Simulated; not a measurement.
**Geometry relaxation, with input and output: Hf4S9 (part 1 of 3)**

Hf4S9 (slab, 13 atoms in the cell), computed with DFT PBE+D3(BJ), scalar-relativistic, plane waves, PAW, PAW set soft_1, spin-polarised.

The input holds or restrains some coordinates. Forces given for the steps count only the free coordinates. Figures and captions count atoms from 1; the log counts them from 0 in places.

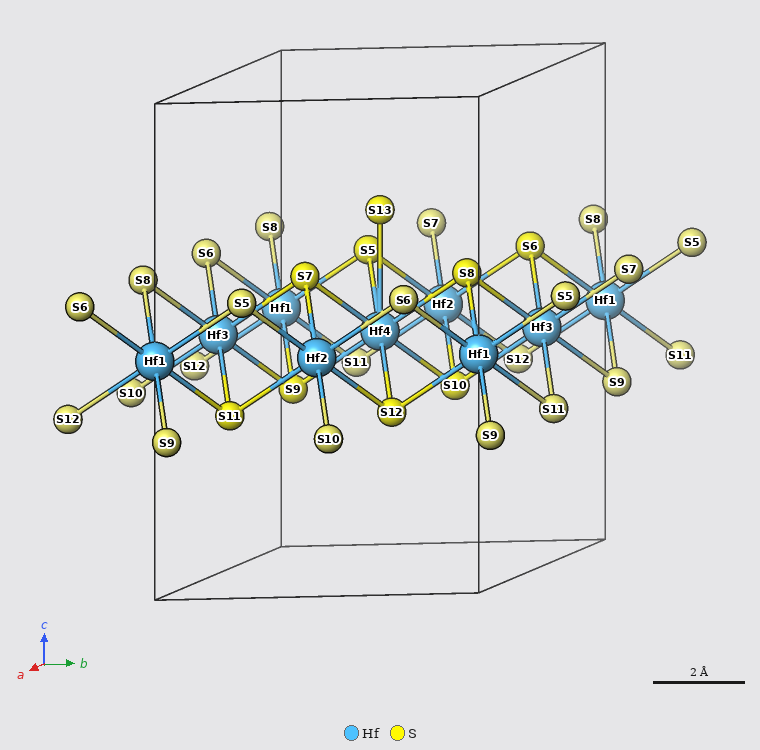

**Figure 1.** The starting structure (ball-and-stick view of the cell of the calculation, with the vacuum cut short, seen slightly off an axis; neighbours outside the cell are drawn fainter; atoms are numbered from 1 in the order of the input). An atom can appear more than once, as a periodic image.

**Input file**
```yaml
crystal:
  lattice:
    - [7.2368779039, 0.0, 0.0]
    - [-3.6184389519, 6.2673201089, 0.0]
    - [0.0, 0.0, 18.41109094]
  atoms:
    - { symbol: Hf, position: [0.0, 0.0, 0.296318425] }
    - { symbol: Hf, position: [0.0, 0.5, 0.296318425] }
    - { symbol: Hf, position: [0.5, 0.0, 0.296318425] }
    - { symbol: Hf, position: [0.5, 0.5, 0.296318425] }
    - { symbol: S, position: [0.1666666667, 0.3333333333, 0.3753765034] }
    - { symbol: S, position: [0.1666666667, 0.8333333333, 0.3753765034] }
    - { symbol: S, position: [0.6666666667, 0.3333333333, 0.3753765034] }
    - { symbol: S, position: [0.6666666667, 0.8333333333, 0.3753765034] }
    - { symbol: S, position: [0.3333333333, 0.1666666667, 0.2172603467] }
    - { symbol: S, position: [0.3333333333, 0.6666666667, 0.2172603467] }
    - { symbol: S, position: [0.8333333333, 0.1666666667, 0.2172603467] }
    - { symbol: S, position: [0.8333333333, 0.6666666667, 0.2172603467] }
    - { symbol: S, position: [0.5, 0.5, 0.444616322], spin: 2.0 }
basis:
  ecutwfc: 420
kpoints:
  mp_grid: { grid: [6, 6, 1] }
hamiltonian:
  xc: pbe
  pseudopotentials: { kind: paw, paw: { folder: soft_1 } }
  dispersion: d3bj
scf:
  occupations: { method: gaussian, width: 0.05 }
output:
  forces: true
  eigenvalues: true
  populations: true
magnetization:
  spin_polarized: true
relax:
  adjacent_minimum: "off"
  f_tol: 0.025
  max_steps: 16
  constraints:
    - { sites: [0, 1, 2, 3, 4, 5, 6, 7, 8, 9, 10, 11] }
    - { sites: [12], fix: xy }
efield:
  axis: 3
  dipole_correction: true
  ramp_width: 0.04
```

Command:
```bash
dft run input.yaml --threads 4 --pin off --max-ram 12288MiB --backend cpu --events-out ev --progress --plain --runs-dir out
```

**Log**
```
Engine: dft, aarch64-unknown-linux-gnu
Pseudopotentials: kind: paw
Pseudopotential: Hf, paw, valence charge 26, recommended cutoff 420 eV (normal), [file]
Pseudopotential: S, paw, valence charge 6, recommended cutoff 420 eV (normal), [file]
Functional definition: PBE
  parameter kappa = 0.804
  parameter beta = 0.06672455060314922
  exchange = pbe_x(kappa = kappa, mu = beta*pi^2/3)
  correlation = pbe_c(beta = beta)
Crystal: 13 atoms, lattice volume = 835.050 Å³
Basis set: ecut = 420 eV, 16249 PW (Γ), exchange–correlation on 100×100×250 points (8 copies of the dense FFT grid, shifted against one another)
Bands: 96, of which v1, the nominal top of the filled ones, is band 79 counted from 1 (78 counted from 0)
Symmetry: 6 space group operations
k-points: 7 of 36 (time reversal used)
Non-local potential: Hf, projectors of the file, l = 0: 3, l = 1: 2, l = 2: 2, l = 3: 3
Non-local potential: S, projectors of the file, l = 0: 2, l = 1: 2, l = 2: 1
PAW form: soft (Blöchl's): semilocal exchange-correlation on the pseudo side does not see the compensation charge
PAW one-centre angular grid: Hf, 590 points (default); XC on 64 Gauss nodes
PAW one-centre angular grid: S, 110 points (default); XC on 64 Gauss nodes
Initial density: superposition of atomic densities (neutral atoms: chi_scale 0, normalization atom)
Starting moments: Σ|m| = 2 μB on 1 of 13 sites
Initial wavefunctions: pseudopotential atomic-orbital guess
Functional: x = pbe(κ = 0.804, μ = 0.2195149727645171), c = pbe(β = 0.06672455060314922)
SCF iter   1: F=—  HF=-71029.193305 eV  |F-HF|=—  |Δ(HF+E_count)|=         —  Δρ=1.51e-2 (↑1.51e-2 ↓1.48e-2)  dr2=1.15e1  dr2_m=1.04e-1  M=2.000 μB ∫|m|=2.074 μB  β_m=1.00  ethr=3.10e-3  p=-0.000 e·Å  D=-6.80e-7 V/Å  ΔV_dip=0.00 eV  dr2_dipole=2.02e-1  V_vac-E_F(+/−)=6.09/6.09 eV  ⟨swp⟩=8.1  Hψ=6268  notcnv=0  defer=13
Mixer restart at iter 1: flushing history
efield: sawtooth ramp at fractional position 0.8109 (placed from the atoms, in the widest stretch of the axis that holds none; the zero of the levels goes with the place), width 0.0400; the density the first Hamiltonian is built on has a dipole p = -0.000 e·Å; the dipole correction subtracts the counter field D = -6.80e-7 V/Å, which shifts the + side's vacuum level by +0.00 eV against the − side's; the planar-averaged density in the ramp window peaks in size at 2.9e-6 e/Å³
preconditioner: auto → Resta (q_TF=auto, 2.067 Å⁻¹)  ε∞=2.6  [insulator: Δε(μ)=0.247 eV  Ē_g=11.353 eV  σ=0.050 eV  W_gap=1.00  n_scr=138 (ndim 8)  ℏωp=14.4 eV  f_vac=0.638  D(μ)=0.00/eV (n_scr^D=0)  ε∞_Penn≈2.6  vacuum switching on, ρ_ref=9.3e-3 e/Å³]
spin=Collinear: Resta preconditioning applied to the charge; magnetization (m = ρ↑ − ρ↓) channel mixes plain (no charge-response kernel on spin).
SCF iter   2: F=—  HF=-71026.770258 eV  |F-HF|=—  |Δ(HF+E_count)|=    2.42e0  Δρ=8.37e-3 (↑8.29e-3 ↓8.37e-3)  dr2=3.02e0  dr2_m=7.31e-3  M=2.000 μB ∫|m|=2.079 μB  β_m=1.00  ethr=3.10e-3  p=0.176 e·Å  D=3.81e-2 V/Å  ΔV_dip=-0.70 eV  dr2_dipole=1.23e-3  V_vac-E_F(+/−)=5.64/6.34 eV  ⟨swp⟩=3.0  Hψ=2098  notcnv=0  defer=146  κ⁻¹=1.0e0(r=1)
density mixer auto → broyden: gapped, with many states about μ (density of states about μ 0.34 of a free-electron gas's, 138 screened modes)
SCF iter   3: F=—  HF=-71026.089592 eV  |F-HF|=—  |Δ(HF+E_count)|=   6.81e-1  Δρ=4.02e-3 (↑4.01e-3 ↓4.02e-3)  dr2=4.50e-1  dr2_m=6.55e-4  M=2.000 μB ∫|m|=2.080 μB  β_m=1.00  ethr=1.91e-3  p=0.158 e·Å  D=3.43e-2 V/Å  ΔV_dip=-0.63 eV  dr2_dipole=1.31e-8  V_vac-E_F(+/−)=5.37/6.00 eV  ⟨swp⟩=3.0  Hψ=2374  notcnv=0  defer=146  κ⁻¹=9.8e-2(r=2)
SCF iter   4: F=—  HF=-71026.089923 eV  |F-HF|=—  |Δ(HF+E_count)|=   3.31e-4  Δρ=2.28e-3 (↑2.26e-3 ↓2.28e-3)  dr2=1.12e-1  dr2_m=8.65e-5  M=2.000 μB ∫|m|=2.074 μB  β_m=1.00  ethr=2.85e-4  p=0.152 e·Å  D=3.30e-2 V/Å  ΔV_dip=-0.61 eV  dr2_dipole=2.05e-3  V_vac-E_F(+/−)=5.22/5.82 eV  ⟨swp⟩=2.9  Hψ=2661  notcnv=0  defer=146  κ⁻¹=1.8e-2(r=3)
SCF iter   5: F=—  HF=-71026.133116 eV  |F-HF|=—  |Δ(HF+E_count)|=         —  Δρ=1.17e-3 (↑1.11e-3 ↓1.17e-3)  dr2=2.87e-2  dr2_m=2.89e-4  M=2.000 μB ∫|m|=2.063 μB  β_m=1.00  ethr=7.10e-5  p=0.121 e·Å  D=2.62e-2 V/Å  ΔV_dip=-0.48 eV  dr2_dipole=1.19e-5  V_vac-E_F(+/−)=5.23/5.72 eV  ⟨swp⟩=2.0  Hψ=1562  notcnv=0  defer=146  κ⁻¹=1.8e-2(r=3)
SCF iter   6: F=—  HF=-71026.134820 eV  |F-HF|=—  |Δ(HF+E_count)|=   1.70e-3  Δρ=6.83e-4 (↑6.83e-4 ↓6.77e-4)  dr2=1.05e-2  dr2_m=6.75e-6  M=2.000 μB ∫|m|=2.062 μB  β_m=1.00  ethr=1.82e-5  p=0.113 e·Å  D=2.44e-2 V/Å  ΔV_dip=-0.45 eV  dr2_dipole=1.45e-5  V_vac-E_F(+/−)=5.24/5.69 eV  ⟨swp⟩=1.6  Hψ=1561  notcnv=0  defer=146  κ⁻¹=8.3e-4(r=4)
SCF iter   7: F=—  HF=-71026.134642 eV  |F-HF|=—  |Δ(HF+E_count)|=         —  Δρ=2.31e-4 (↑1.84e-4 ↓2.31e-4)  dr2=1.27e-3  dr2_m=5.39e-5  M=2.000 μB ∫|m|=2.065 μB  β_m=1.00  ethr=6.67e-6  p=0.102 e·Å  D=2.21e-2 V/Å  ΔV_dip=-0.41 eV  dr2_dipole=8.40e-6  V_vac-E_F(+/−)=5.25/5.66 eV  ⟨swp⟩=2.0  Hψ=1974  notcnv=0  defer=146  κ⁻¹=8.3e-4(r=4)
SCF iter   8: F=—  HF=-71026.134645 eV  |F-HF|=—  |Δ(HF+E_count)|=   2.48e-6  Δρ=1.42e-4 (↑1.22e-4 ↓1.42e-4)  dr2=5.02e-4  dr2_m=9.29e-6  M=2.000 μB ∫|m|=2.066 μB  β_m=1.00  ethr=8.05e-7  p=0.103 e·Å  D=2.22e-2 V/Å  ΔV_dip=-0.41 eV  dr2_dipole=1.19e-6  V_vac-E_F(+/−)=5.24/5.65 eV  ⟨swp⟩=2.0  Hψ=1892  notcnv=0  defer=146  κ⁻¹=2.6e-5(r=5)
SCF iter   9: F=—  HF=-71026.135289 eV  |F-HF|=—  |Δ(HF+E_count)|=   6.45e-4  Δρ=5.48e-5 (↑5.15e-5 ↓5.48e-5)  dr2=8.82e-5  dr2_m=7.44e-6  M=2.000 μB ∫|m|=2.067 μB  β_m=1.00  ethr=3.18e-7  p=0.103 e·Å  D=2.24e-2 V/Å  ΔV_dip=-0.41 eV  dr2_dipole=1.74e-6  V_vac-E_F(+/−)=5.23/5.64 eV  ⟨swp⟩=2.4  Hψ=2237  notcnv=0  defer=146  κ⁻¹=1.4e-6(r=6)
SCF iter  10: F=—  HF=-71026.135501 eV  |F-HF|=—  |Δ(HF+E_count)|=   2.12e-4  Δρ=2.72e-5 (↑2.72e-5 ↓2.58e-5)  dr2=1.77e-5  dr2_m=2.14e-7  M=2.000 μB ∫|m|=2.066 μB  β_m=1.00  ethr=5.58e-8  p=0.102 e·Å  D=2.21e-2 V/Å  ΔV_dip=-0.41 eV  dr2_dipole=5.42e-8  V_vac-E_F(+/−)=5.23/5.64 eV  ⟨swp⟩=2.1  Hψ=2235  notcnv=0  defer=146  κ⁻¹=3.5e-7(r=7)
SCF iter  11: F=—  HF=-71026.135565 eV  |F-HF|=—  |Δ(HF+E_count)|=   6.35e-5  Δρ=1.28e-5 (↑1.28e-5 ↓1.17e-5)  dr2=4.72e-6  dr2_m=4.72e-8  M=2.000 μB ∫|m|=2.066 μB  β_m=1.00  ethr=1.12e-8  p=0.102 e·Å  D=2.22e-2 V/Å  ΔV_dip=-0.41 eV  dr2_dipole=1.71e-7  V_vac-E_F(+/−)=5.23/5.63 eV  ⟨swp⟩=2.6  Hψ=2423  notcnv=0  defer=146  κ⁻¹=1.4e-7(r=8)
SCF iter  12: F=-71026.135566 eV  HF=-71026.135567 eV  |F-HF|=7.44e-7  |Δ(HF+E_count)|=   2.41e-6  Δρ=6.70e-6 (↑6.69e-6 ↓6.70e-6)  dr2=1.45e-6  dr2_m=2.59e-8  M=2.000 μB ∫|m|=2.066 μB  ethr=2.99e-9  p=0.102 e·Å  D=2.21e-2 V/Å  ΔV_dip=-0.41 eV  dr2_dipole=1.07e-7  V_vac-E_F(+/−)=5.23/5.63 eV  ⟨swp⟩=14.8  Hψ=7118  notcnv=0
SCF 1 converged in 12 iterations: F = -71026.135566 eV  dr2 = 1.45e-6
  greatest PAW one-centre occupation: 0.999 electrons in one spin orbital (limit 2), on the Hf atom at site 2 (counted from 0), in its partial waves of l = 0
relax step   1: F+E_penalty+E_count = -71026.13556621 eV  Δ(F+E_penalty+E_count) = +0.000e0 eV  max|allowed force component| = 2.428e-1 eV/Å  Δτ_max = 0.0000 Å  (12 SCF iters, dr2 threshold 1.56e-5 eV, accepted)
Initial density: handed on by an earlier stage of this run
Starting moments: Σ|m| = 2 μB on 1 of 13 sites; this step starts from the density that it was given
Initial wavefunctions: those handed on with the density
iter 1 solved again at ethr=1.37e-6 eV; its pass at ethr=3.10e-3 eV (dr2=2.17e-3 eV) is discarded
SCF iter   1: F=—  HF=-71026.140238 eV  |F-HF|=—  |Δ(HF+E_count)|=         —  Δρ=3.70e-4 (↑2.58e-4 ↓3.70e-4)  dr2=2.14e-3  dr2_m=4.68e-4  M=2.000 μB ∫|m|=2.071 μB  β_m=1.00  ethr=1.37e-6  p=0.102 e·Å  D=2.21e-2 V/Å  ΔV_dip=-0.41 eV  dr2_dipole=3.50e-4  V_vac-E_F(+/−)=5.23/5.64 eV  ⟨swp⟩=3.0  Hψ=4444  notcnv=0  defer=127
efield: sawtooth ramp at fractional position 0.8109 (handed on by an earlier solve), width 0.0400; the density the first Hamiltonian is built on has a dipole p = 0.102 e·Å; the dipole correction subtracts the counter field D = 2.21e-2 V/Å, which shifts the + side's vacuum level by -0.41 eV against the − side's; the planar-averaged density in the ramp window peaks in size at 3.0e-6 e/Å³
preconditioner: auto → Resta (q_TF=auto, 2.067 Å⁻¹)  ε∞=2.6  [insulator: Δε(μ)=0.191 eV  Ē_g=11.497 eV  σ=0.050 eV  W_gap=0.99  n_scr=138 (ndim 8)  ℏωp=14.4 eV  f_vac=0.649  D(μ)=0.04/eV (n_scr^D=0)  ε∞_Penn≈2.6  vacuum switching on, ρ_ref=9.6e-3 e/Å³]
spin=Collinear: Resta preconditioning applied to the charge; magnetization (m = ρ↑ − ρ↓) channel mixes plain (no charge-response kernel on spin).
SCF iter   2: F=—  HF=-71026.140550 eV  |F-HF|=—  |Δ(HF+E_count)|=   3.12e-4  Δρ=1.50e-4 (↑1.10e-4 ↓1.50e-4)  dr2=3.75e-4  dr2_m=1.28e-5  M=2.000 μB ∫|m|=2.070 μB  β_m=1.00  ethr=1.35e-6  p=0.095 e·Å  D=2.05e-2 V/Å  ΔV_dip=-0.38 eV  dr2_dipole=8.27e-6  V_vac-E_F(+/−)=5.24/5.62 eV  ⟨swp⟩=2.0  Hψ=2228  notcnv=0  defer=128  κ⁻¹=1.0e0(r=1)
density mixer auto → broyden: gapped, with many states about μ (density of states about μ 0.43 of a free-electron gas's, 138 screened modes)
SCF iter   3: F=—  HF=-71026.140537 eV  |F-HF|=—  |Δ(HF+E_count)|=   1.33e-5  Δρ=9.29e-5 (↑8.06e-5 ↓9.29e-5)  dr2=1.45e-4  dr2_m=8.29e-7  M=2.000 μB ∫|m|=2.069 μB  β_m=1.00  ethr=2.37e-7  p=0.095 e·Å  D=2.07e-2 V/Å  ΔV_dip=-0.38 eV  dr2_dipole=1.31e-7  V_vac-E_F(+/−)=5.24/5.62 eV  ⟨swp⟩=2.0  Hψ=1945  notcnv=0  defer=127  κ⁻¹=3.9e-2(r=2)
SCF iter   4: F=—  HF=-71026.140532 eV  |F-HF|=—  |Δ(HF+E_count)|=   5.03e-6  Δρ=4.28e-5 (↑4.28e-5 ↓3.92e-5)  dr2=3.99e-5  dr2_m=3.27e-7  M=2.000 μB ∫|m|=2.068 μB  β_m=1.00  ethr=9.19e-8  p=0.095 e·Å  D=2.06e-2 V/Å  ΔV_dip=-0.38 eV  dr2_dipole=1.06e-6  V_vac-E_F(+/−)=5.25/5.62 eV  ⟨swp⟩=2.0  Hψ=1974  notcnv=0  defer=127  κ⁻¹=6.1e-3(r=3)
SCF iter   5: F=—  HF=-71026.140549 eV  |F-HF|=—  |Δ(HF+E_count)|=   1.72e-5  Δρ=1.14e-5 (↑1.10e-5 ↓1.14e-5)  dr2=3.45e-6  dr2_m=3.71e-8  M=2.000 μB ∫|m|=2.068 μB  β_m=1.00  ethr=2.52e-8  p=0.096 e·Å  D=2.07e-2 V/Å  ΔV_dip=-0.38 eV  dr2_dipole=1.90e-10  V_vac-E_F(+/−)=5.24/5.63 eV  ⟨swp⟩=2.0  Hψ=2243  notcnv=0  defer=127  κ⁻¹=1.1e-3(r=4)
SCF iter   6: F=-71026.140550 eV  HF=-71026.140550 eV  |F-HF|=3.22e-7  |Δ(HF+E_count)|=   1.04e-6  Δρ=4.94e-6 (↑4.39e-6 ↓4.94e-6)  dr2=7.24e-7  dr2_m=1.33e-8  M=2.000 μB ∫|m|=2.068 μB  ethr=2.18e-9  p=0.096 e·Å  D=2.07e-2 V/Å  ΔV_dip=-0.38 eV  dr2_dipole=4.84e-8  V_vac-E_F(+/−)=5.24/5.63 eV  ⟨swp⟩=11.2  Hψ=6944  notcnv=0
SCF 2 converged in 6 iterations: F = -71026.140550 eV  dr2 = 7.24e-7
relax step   2: F+E_penalty+E_count = -71026.14054984 eV  Δ(F+E_penalty+E_count) = -4.984e-3 eV  max|allowed force component| = 1.518e-1 eV/Å  Δτ_max = 0.0254 Å  (6 SCF iters, dr2 threshold 3.69e-6 eV, accepted)
```

The PBE+D3(BJ) relaxation behind this (13 atoms in its input) took 2.2 min (wall time) on 4 threads of Arm Neoverse V1, with a peak memory of 2.2 GiB. The host was shared with other jobs. The program was a development build.
